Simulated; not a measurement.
Run report: Si₂H₅Cl₂OF, geometry relaxation (part 1 of 2)

- system: Si₂H₅Cl₂OF
- method: RKS PBE/def2-SVP

The input holds or restrains some coordinates. It belongs to a series of runs on one base structure; here: pulled along the bonds that form and break, towards end B.

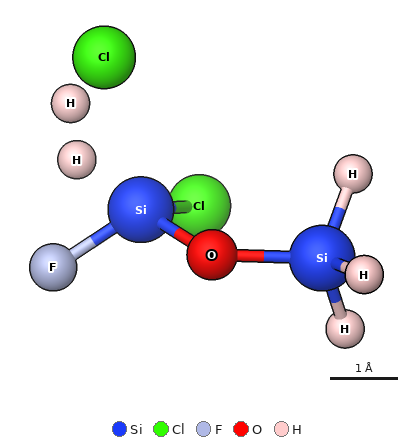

**Figure 1.** The structure as given in the input (ball-and-stick view, seen at a tilt). Bond lengths as drawn: Cl–Si 2.13 Å, F–Si 1.59 Å, H–Si 1.46 Å and O–Si 1.68 Å.

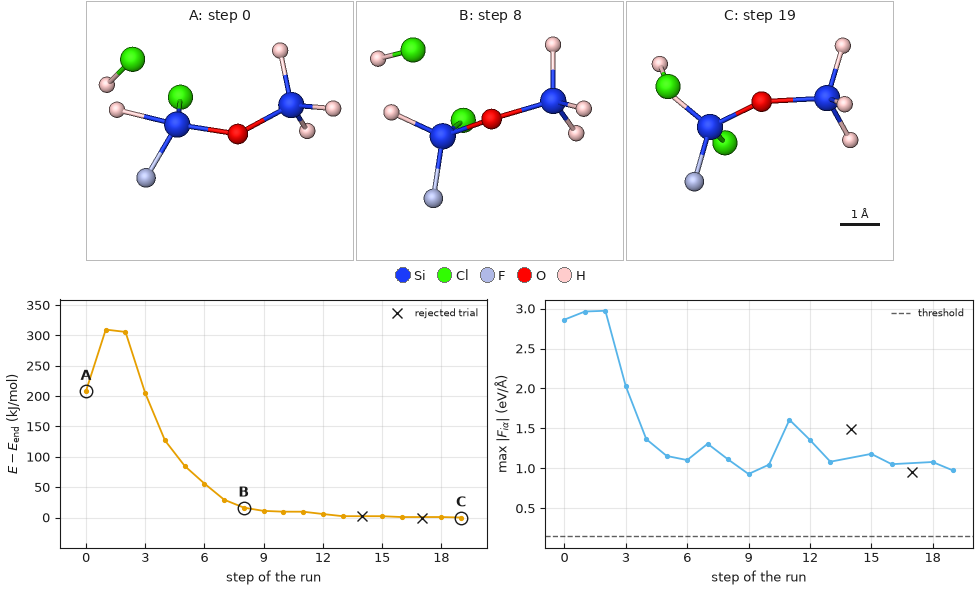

**Figure 2.** Frames of the restrained relaxation (ball-and-stick view, seen at a tilt) above the curves, on which the letters mark them (the first geometry is step 0 here and step 1 in the log).

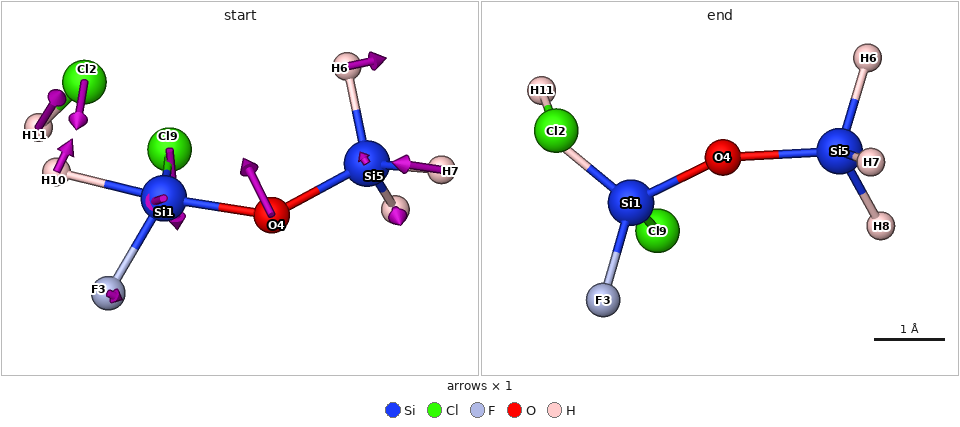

**Figure 3.** Before (left) and after (right) the restrained relaxation, at one scale (ball-and-stick view, seen at a tilt). The pink arrows give the displacements, at true length. The largest move after the best rigid fit is that of Cl9, 1.41 Å. By element the largest moves are Cl 1.41 Å, H 1.23 Å, O 1.14 Å, Si 0.81 Å, F 0.27 Å. Among the contacts that change: Cl2–H11 1.737 → 1.336 Å, Si1–H10 1.760 → 1.471 Å, Si1–Cl9 2.128 → 2.068 Å, Si1–O4 1.679 → 1.637 Å. New bonds form: Cl2–H11 (1.74 → 1.34 Å). Among the angles that change: O4–Si1–H10 173.4° → 110.5°, Cl9–Si1–H10 64.4° → 108.4°, F3–Si1–H10 75.8° → 109.8°. After 19 geometry steps the energy has fallen by 208.6 kJ/mol. Largest force component: 2.9 eV/Å at the start, 0.97 eV/Å at the end. The line search rejected the trial steps at points 14, 17 (counted from 0) and went back. (Atoms are counted from 1 in the order of the input.)

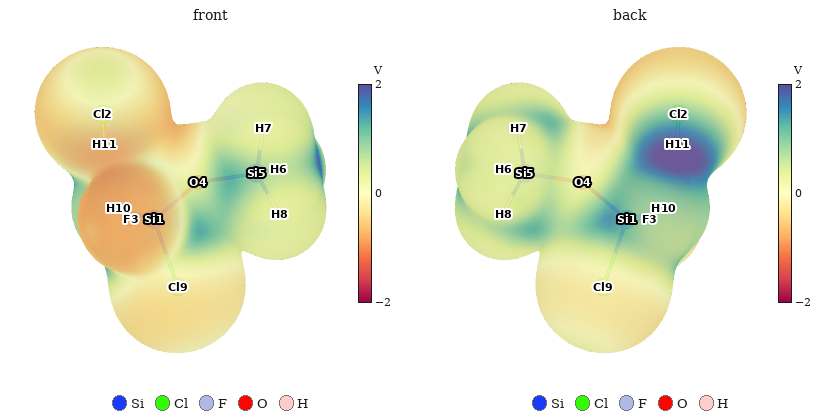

**Figure 4.** The electrostatic potential painted on the density surface at 0.002 e/bohr³, seen face on and from behind; red is negative and blue positive. A positive charge is drawn to the negative regions and a negative charge to the positive ones.

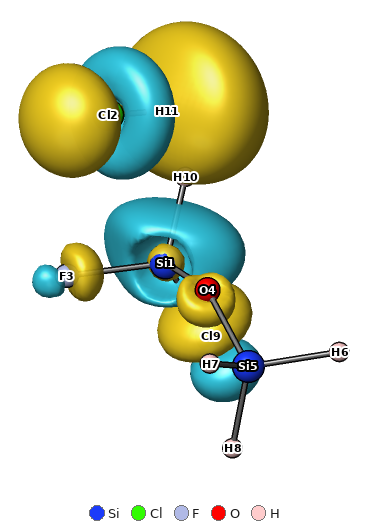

**Figure 5.** The LUMO at ±0.1 Å⁻³ᐟ² (yellow and cyan are the two phases), seen at an oblique angle. It lies mainly on Cl2 (30 %), H11 (30 %), Si1 (15 %) and H10 (10 %). Its energy is −1.05 eV.

The input and output of the run follow.

The input
```yaml
crystal:
  periodic: [false, false, false]
  atoms:
    - { symbol: Si, position_ang: [0.0, 0.0, 0.0] }
    - { symbol: Cl, position_ang: [0.0, 0.0, 2.48] }
    - { symbol: F, position_ang: [1.4994, 0.0, -0.5295] }
    - { symbol: O, position_ang: [-0.7913, 1.3709, -0.5594] }
    - { symbol: Si, position_ang: [-2.4002, 1.4263, -1.0396] }
    - { symbol: H, position_ang: [-3.2124, 0.6421, -0.1138] }
    - { symbol: H, position_ang: [-2.862, 2.8114, -1.0378] }
    - { symbol: H, position_ang: [-2.5267, 0.8736, -2.385] }
    - { symbol: Cl, position_ang: [-1.0032, -1.7381, -0.7093] }
    - { symbol: H, position_ang: [0.6549, -1.5365, 0.555] }
    - { symbol: H, position_ang: [0.5638, -1.3228, 1.5063] }
basis:
  gaussian: { orbitals: def2-SVP }
hamiltonian:
  xc: pbe
relax:
  f_tol: 0.15
  max_steps: 25
  restrain:
    - { distance: [0, 9], at: 1.46, k: 30.0 }
    - { distance: [10, 1], at: 1.37, k: 30.0 }
    - { distance: [0, 1], at: 3.33, k: 30.0 }
    - { distance: [10, 9], at: 1.86, k: 30.0 }
output:
  orbitals: {}
```

Launch command:
```bash
dft run input.yaml --threads 4 --pin off --max-ram 5120MiB --backend cpu --events-out ev --progress --plain --runs-dir out
```

Output
```
The last accepted step is kept in [file] (removed where the run ends without a failure and the disk answers)
Engine: dft, aarch64-unknown-linux-gnu
Functional definition: PBE
  parameter kappa = 0.804
  parameter beta = 0.06672455060314922
  exchange = pbe_x(kappa = kappa, mu = beta*pi^2/3)
  correlation = pbe_c(beta = beta)
1363 factors; their error is unknown
mean field evaluation 1: about -45602.2271 eV, gradient 6.0e1 eV
mean field evaluation 2: about -45559.2230 eV, gradient 1.5e2 eV
mean field evaluation 4: about -45608.2485 eV, gradient 1.5e1 eV
mean field evaluation 8: about -45608.7230 eV, gradient 2.5e-1 eV
mean field evaluation 16: about -45608.6230 eV, gradient 2.7e-4 eV
mean field -45608.62300759 eV, -1676.0859808937 hartree, gradient 5.0e-5 eV, S^2 0.000000; 0 other end points of the search recorded, 0 dependent functions left out
the calculation of the forces begins
reference -45608.62304430 eV, -1676.0859822429 hartree; 42, 42 occupied and 83, 83 virtual orbitals, 1363 factors
relax step   1: F+E_penalty+E_count = -45608.62300759 eV  Δ(F+E_penalty+E_count) = +0.000e0 eV  max|allowed force component| = 2.862e0 eV/Å  E_restraint = 25.83946461 eV  max|allowed force component, restraints' pulls added| = 2.902e1 eV/Å  Δτ_max = 0.0000 Å  (27 SCF iters, accepted)
  distance Si 0 - H 9 = 1.7600 Å
  distance H 10 - Cl 1 = 1.7366 Å
  distance Si 0 - Cl 1 = 2.4800 Å
  distance H 10 - H 9 = 0.9793 Å
these checks for a lower state are left out or cut short: starts, cluster_reference, orbital_swaps, neighbouring_geometries, increment
1363 factors; their error is unknown
mean field -45607.57489892 eV, -1676.0474636106 hartree, gradient 9.1e-6 eV, S^2 0.000000; 0 other end points of the search recorded, 0 dependent functions left out
[... from here on the field's lines of each further geometry are left out, up to the last ...]
relax step   2: F+E_penalty+E_count = -45607.57489892 eV  Δ(F+E_penalty+E_count) = +1.048e0 eV  max|allowed force component| = 2.963e0 eV/Å  E_restraint = 11.13619786 eV  max|allowed force component, restraints' pulls added| = 1.890e1 eV/Å  Δτ_max = 0.1949 Å  (35 SCF iters, accepted)
relax step   3: F+E_penalty+E_count = -45607.61539755 eV  Δ(F+E_penalty+E_count) = -4.050e-2 eV  max|allowed force component| = 2.973e0 eV/Å  E_restraint = 2.96493824 eV  max|allowed force component, restraints' pulls added| = 9.832e0 eV/Å  Δτ_max = 0.1948 Å  (33 SCF iters, accepted)
relax step   4: F+E_penalty+E_count = -45608.66088730 eV  Δ(F+E_penalty+E_count) = -1.045e0 eV  max|allowed force component| = 2.027e0 eV/Å  E_restraint = 0.18151556 eV  max|allowed force component, restraints' pulls added| = 2.713e0 eV/Å  Δτ_max = 0.1944 Å  (35 SCF iters, accepted)
relax step   5: F+E_penalty+E_count = -45609.46879046 eV  Δ(F+E_penalty+E_count) = -8.079e-1 eV  max|allowed force component| = 1.366e0 eV/Å  E_restraint = 0.03326340 eV  max|allowed force component, restraints' pulls added| = 8.764e-1 eV/Å  Δτ_max = 0.1948 Å  (34 SCF iters, accepted)
relax step   6: F+E_penalty+E_count = -45609.90420565 eV  Δ(F+E_penalty+E_count) = -4.354e-1 eV  max|allowed force component| = 1.155e0 eV/Å  E_restraint = 0.01534272 eV  max|allowed force component, restraints' pulls added| = 7.463e-1 eV/Å  Δτ_max = 0.1948 Å  (34 SCF iters, accepted)
relax step   7: F+E_penalty+E_count = -45610.20519726 eV  Δ(F+E_penalty+E_count) = -3.010e-1 eV  max|allowed force component| = 1.104e0 eV/Å  E_restraint = 0.01371482 eV  max|allowed force component, restraints' pulls added| = 6.421e-1 eV/Å  Δτ_max = 0.2000 Å  (28 SCF iters, accepted)
relax step   8: F+E_penalty+E_count = -45610.48092874 eV  Δ(F+E_penalty+E_count) = -2.757e-1 eV  max|allowed force component| = 1.308e0 eV/Å  E_restraint = 0.01272875 eV  max|allowed force component, restraints' pulls added| = 9.612e-1 eV/Å  Δτ_max = 0.1949 Å  (34 SCF iters, accepted)
relax step   9: F+E_penalty+E_count = -45610.61690519 eV  Δ(F+E_penalty+E_count) = -1.360e-1 eV  max|allowed force component| = 1.112e0 eV/Å  E_restraint = 0.01736622 eV  max|allowed force component, restraints' pulls added| = 4.354e-1 eV/Å  Δτ_max = 0.1995 Å  (28 SCF iters, accepted)
relax step  10: F+E_penalty+E_count = -45610.67197439 eV  Δ(F+E_penalty+E_count) = -5.507e-2 eV  max|allowed force component| = 9.296e-1 eV/Å  E_restraint = 0.02941020 eV  max|allowed force component, restraints' pulls added| = 1.651e-1 eV/Å  Δτ_max = 0.1998 Å  (29 SCF iters, accepted)
relax step  11: F+E_penalty+E_count = -45610.68548386 eV  Δ(F+E_penalty+E_count) = -1.351e-2 eV  max|allowed force component| = 1.047e0 eV/Å  E_restraint = 0.02340135 eV  max|allowed force component, restraints' pulls added| = 5.932e-2 eV/Å  Δτ_max = 0.1758 Å  (28 SCF iters, accepted)
relax step  12: F+E_penalty+E_count = -45610.68584206 eV  Δ(F+E_penalty+E_count) = -3.582e-4 eV  max|allowed force component| = 1.608e0 eV/Å  E_restraint = 0.02076005 eV  max|allowed force component, restraints' pulls added| = 1.375e0 eV/Å  Δτ_max = 0.1973 Å  (30 SCF iters, accepted)
relax step  13: F+E_penalty+E_count = -45610.72526328 eV  Δ(F+E_penalty+E_count) = -3.942e-2 eV  max|allowed force component| = 1.357e0 eV/Å  E_restraint = 0.02275755 eV  max|allowed force component, restraints' pulls added| = 7.472e-1 eV/Å  Δτ_max = 0.1730 Å  (30 SCF iters, accepted)
relax step  14: F+E_penalty+E_count = -45610.76225134 eV  Δ(F+E_penalty+E_count) = -3.699e-2 eV  max|allowed force component| = 1.084e0 eV/Å  E_restraint = 0.01932156 eV  max|allowed force component, restraints' pulls added| = 1.040e-1 eV/Å  Δτ_max = 0.1995 Å  (29 SCF iters, accepted)
relax step  15: F+E_penalty+E_count = -45610.75274964 eV  Δ(F+E_penalty+E_count) = +9.502e-3 eV  max|allowed force component| = 1.499e0 eV/Å  E_restraint = 0.01710867 eV  max|allowed force component, restraints' pulls added| = 1.351e0 eV/Å  Δτ_max = 0.1937 Å  (29 SCF iters, rejected (line search))
relax step  16: F+E_penalty+E_count = -45610.76273107 eV  Δ(F+E_penalty+E_count) = -4.797e-4 eV  max|allowed force component| = 1.182e0 eV/Å  E_restraint = 0.01310671 eV  max|allowed force component, restraints' pulls added| = 4.600e-1 eV/Å  Δτ_max = 0.0960 Å  (29 SCF iters, accepted)
relax step  17: F+E_penalty+E_count = -45610.77720245 eV  Δ(F+E_penalty+E_count) = -1.447e-2 eV  max|allowed force component| = 1.053e0 eV/Å  E_restraint = 0.01768118 eV  max|allowed force component, restraints' pulls added| = 1.294e-1 eV/Å  Δτ_max = 0.0996 Å  (29 SCF iters, accepted)
relax step  18: F+E_penalty+E_count = -45610.78507858 eV  Δ(F+E_penalty+E_count) = -7.876e-3 eV  max|allowed force component| = 9.503e-1 eV/Å  E_restraint = 0.02896535 eV  max|allowed force component, restraints' pulls added| = 3.636e-1 eV/Å  Δτ_max = 0.1463 Å  (29 SCF iters, rejected (line search))
relax step  19: F+E_penalty+E_count = -45610.77693377 eV  Δ(F+E_penalty+E_count) = +2.687e-4 eV  max|allowed force component| = 1.080e0 eV/Å  E_restraint = 0.01544937 eV  max|allowed force component, restraints' pulls added| = 2.556e-1 eV/Å  Δτ_max = 0.0731 Å  (28 SCF iters, accepted)
the calculation of the forces begins
reference -45610.78502052 eV, -1676.1654334037 hartree; 42, 42 occupied and 83, 83 virtual orbitals, 1363 factors
relax step  20: F+E_penalty+E_count = -45610.78498159 eV  Δ(F+E_penalty+E_count) = -8.048e-3 eV  max|allowed force component| = 9.736e-1 eV/Å  E_restraint = 0.02022858 eV  max|allowed force component, restraints' pulls added| = 1.917e-2 eV/Å  Δτ_max = 0.0750 Å  (29 SCF iters, accepted)
  distance Si 0 - H 9 = 1.4710 Å
  distance H 10 - Cl 1 = 1.3363 Å
  distance Si 0 - Cl 1 = 3.3389 Å
  distance H 10 - H 9 = 1.8635 Å
1363 factors; their error is unknown
mean field evaluation 160: about -45604.5254 eV, gradient 6.1e1 eV
mean field -45610.78498159 eV, -1676.1654319730 hartree, gradient 1.6e-5 eV, S^2 0.000000; 1 other end points of the search recorded, 0 dependent functions left out
the calculation of the forces begins
reference -45610.78502052 eV, -1676.1654334037 hartree; 42, 42 occupied and 83, 83 virtual orbitals, 1363 factors
Total energy: -45610.78502052 eV, -1676.1654334037 hartree
Atom 0 at     0.008578    -0.667125    -0.447175 Å, force    -0.116134     0.101692    -0.482970 eV/Å
Atom 1 at     0.764962     0.710858     2.498603 Å, force    -0.312549    -0.815560     0.056369 eV/Å
Atom 2 at     1.380376     0.120014    -0.809371 Å, force    -0.011937    -0.008538    -0.003715 eV/Å
Atom 3 at    -1.222921     0.375874    -0.170055 Å, force    -0.002544    -0.019170     0.004471 eV/Å
Atom 4 at    -2.488578     1.279249    -0.825997 Å, force     0.009742    -0.013792     0.011939 eV/Å
Atom 5 at    -3.782361     0.649972    -0.397669 Å, force    -0.000299     0.007764    -0.006464 eV/Å
Atom 6 at    -2.392959     2.674104    -0.286408 Å, force     0.001986     0.002019    -0.000677 eV/Å
Atom 7 at    -2.398088     1.294240    -2.325197 Å, force     0.004915     0.000455    -0.000055 eV/Å
Atom 8 at    -0.443566    -1.864928    -2.071544 Å, force     0.006651     0.004915     0.005139 eV/Å
Atom 9 at     0.224368    -1.533397     0.721924 Å, force     0.049824    -0.233390     0.171922 eV/Å
Atom 10 at     0.272490    -0.511961     2.279789 Å, force     0.370345     0.973606     0.244041 eV/Å
Dipole moment:    -0.336985    -0.105338     0.098521 e Å
```

Trajectory as extended XYZ (Å, eV, eV/Å), 20 frames, from step=1 to step=20
```
11
Properties=species:S:1:pos:R:3:forces:R:3 step=1 energy=-45608.62301
Si    0.0000    0.0000    0.0000   -1.2742  -1.0371   1.8461
Cl    0.0000    0.0000    2.4800   -0.6889   1.5017  -0.9982
F     1.4994    0.0000   -0.5295    1.0657   0.9741  -0.6561
O    -0.7913    1.3709   -0.5594    1.3630  -1.0754   0.8708
Si   -2.4002    1.4263   -1.0396   -0.4524   0.0342  -0.1548
H    -3.2124    0.6421   -0.1138   -0.4398  -0.3946   0.5196
H    -2.8620    2.8114   -1.0378   -0.0524   0.7441   0.0547
H    -2.5267    0.8736   -2.3850   -0.0240  -0.2703  -0.7208
Cl   -1.0032   -1.7381   -0.7093   -0.9855   0.8810  -0.8103
H     0.6549   -1.5365    0.5550    0.7806  -0.5685   2.8620
H     0.5638   -1.3228    1.5063    0.7080  -0.7892  -2.8129
11
Properties=species:S:1:pos:R:3:forces:R:3 step=2 energy=-45607.57490
Si    0.0052   -0.0641   -0.1279   -0.3305  -1.3673   1.9789
Cl    0.0163   -0.0397    2.6210   -0.0421  -0.1377  -0.8563
F     1.5278    0.0121   -0.5463    1.7090   1.6294  -1.4212
O    -0.7833    1.3581   -0.5545    1.1885  -1.2702   0.7064
Si   -2.4003    1.4270   -1.0400   -0.4634  -0.0052  -0.1053
H    -3.2166    0.6386   -0.1090   -0.3495  -0.3047   0.4085
H    -2.8618    2.8188   -1.0370    0.0234   0.6159   0.0618
H    -2.5270    0.8712   -2.3918   -0.0116  -0.2040  -0.5878
Cl   -1.0227   -1.7420   -0.7286   -2.2626  -0.0727  -1.8451
H     0.6530   -1.5165    0.4029    0.6020   0.3839   2.9633
H     0.5318   -1.2365    1.6781   -0.0631   0.7328  -1.3032
```

Cost: the PBE/def2-SVP relaxation behind this (11 atoms in its input) took 27 s (wall time) on 4 threads of Arm Neoverse V2, with a peak memory of 0.19 GiB. The host was shared with other jobs. The program was a development build.
